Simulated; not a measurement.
## Electronic structure of FH2SSi (doublet) in real space

```xyz
5

F    -0.2825    0.3765    1.3484
Si    0.0246   -0.0055   -0.2065
S    -1.4803    0.7308   -1.5291
H    -0.0431   -1.4955   -0.3420
H    -1.1946    2.0374   -1.3341
```

Theory: UKS PBE0-D4/def2-SVP.

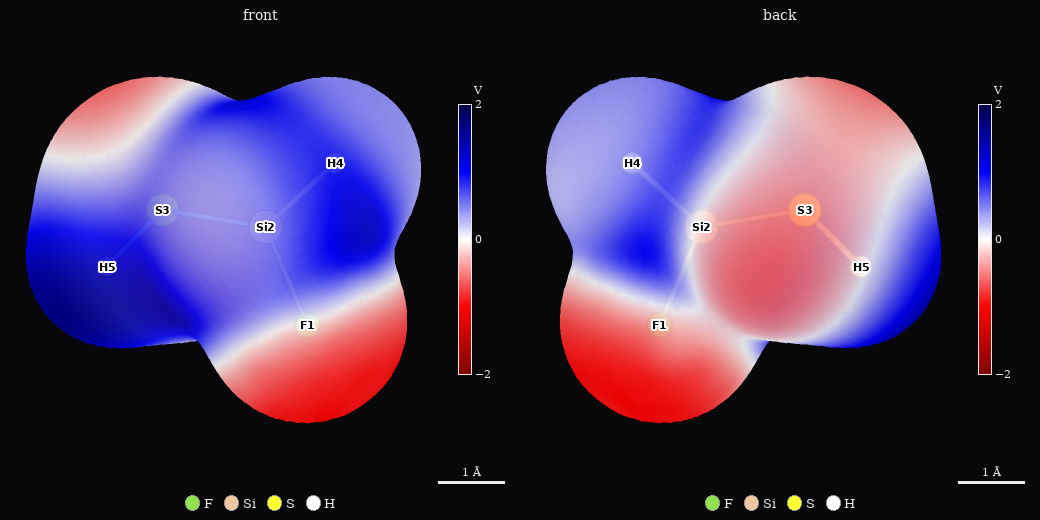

Figure 1. The molecular electrostatic potential painted on the density surface at 0.002 e/bohr³, seen from the front and from behind; red is negative and blue positive.

Question: Where is the surface potential most negative and most positive?

Answer: The most negative region (about −1.0 V, or −23 kcal/mol for a unit charge) lies over F1, the most positive (about +1.7 V, or +39 kcal/mol for a unit charge) over H5.

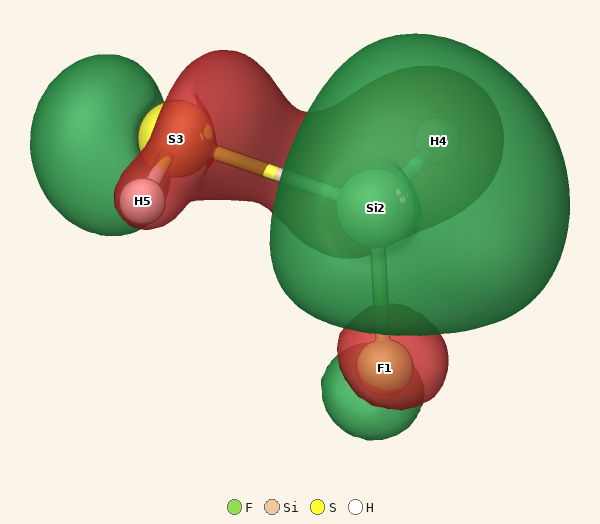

Figure 2. The LUMO (β) at ±0.1 Å⁻³ᐟ² (green and red are the two phases), seen at a tilt.

Question: Where does this orbital lie, and at what energy?

Answer: By Hirshfeld shares it lies mainly on Si2 (about 70 %), S3 (about 15 %), F1 (about 5 %) and H4 (about 5 %). Its energy is −2.80 eV.

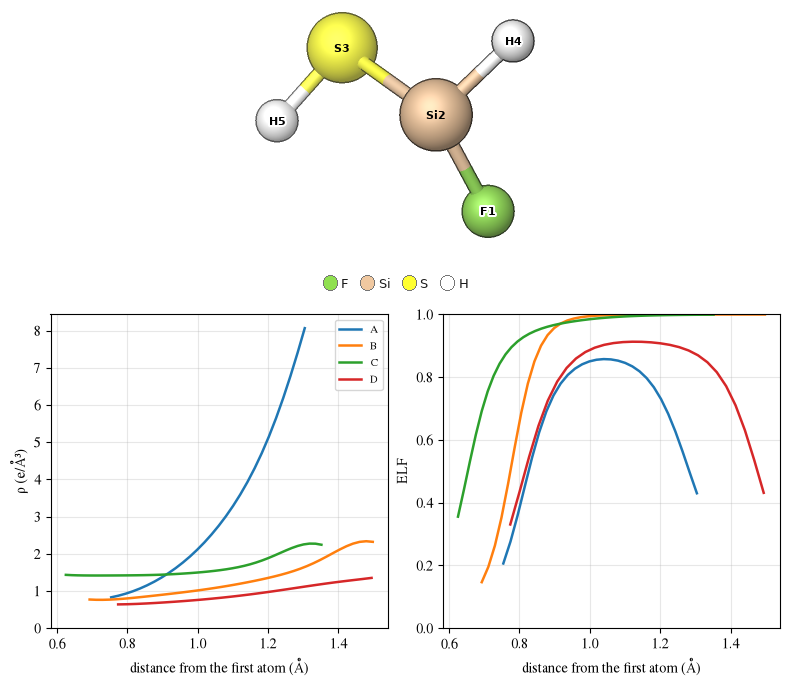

Figure 3. Electron density and electron localisation function along straight lines between neighbouring atoms. The curves leave out the atomic cores. The structure is drawn too.

Question: Which curve belongs to which contact (Si–F, Si–H, Si–S and S–H)? The first atom named is at distance zero.

Answer: Curve A: Si–F (1.63 Å): the density is about 0.99 e/Å³ at the midpoint; the ELF peaks at about 0.85 in the valence shell of F, 0.6 Å from its nucleus, and is about 0.45 at the midpoint. Curve B: Si–H (1.50 Å): ρ is about 0.77 e/Å³ halfway; the ELF climbs to about 1 towards the hydrogen, as it does in any bond to H. Curve C: S–H (1.35 Å): ρ at the midpoint is about 1.4 e/Å³; the ELF climbs to about 1 towards the hydrogen. Curve D: Si–S (2.13 Å): the density is about 0.82 e/Å³ at the midpoint; the ELF peaks at about 0.90 between the atoms, as expected for a covalent bond.

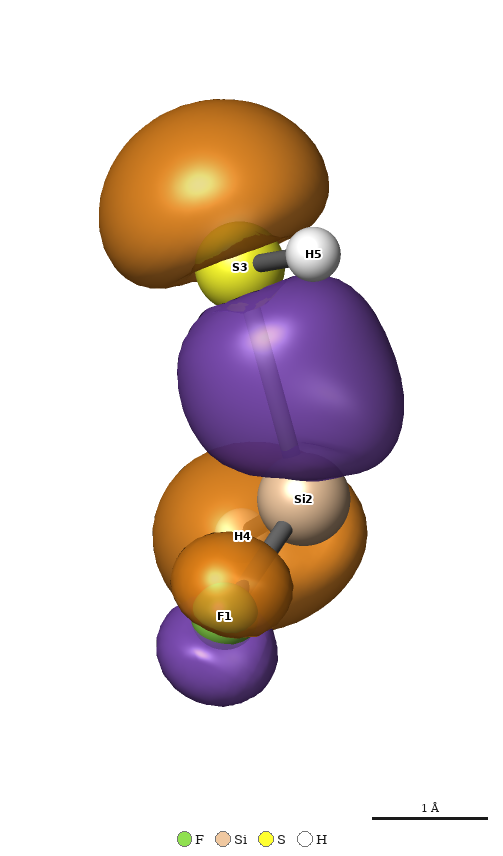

Figure 4. The HOMO−1 (β) at ±0.15 Å⁻³ᐟ² (orange and purple are the two phases), seen at an oblique angle.

Question: Where does this orbital lie, and at what energy?

Answer: It lies mainly on S3 (about 50 %), Si2 (about 25 %), H4 (about 15 %) and F1 (about 10 %). Its energy is −9.53 eV.

Timing: the PBE0-D4/def2-SVP relaxation behind this (5 atoms in its input) needed 58 s on one thread of Arm Neoverse N1, with a peak memory of 0.14 GiB. Command: `dft run input.yaml --threads 1 --pin off --max-ram 2048MiB --backend cpu --events-out ev --progress --plain --runs-dir out`. The host was shared, and the program was a development build.
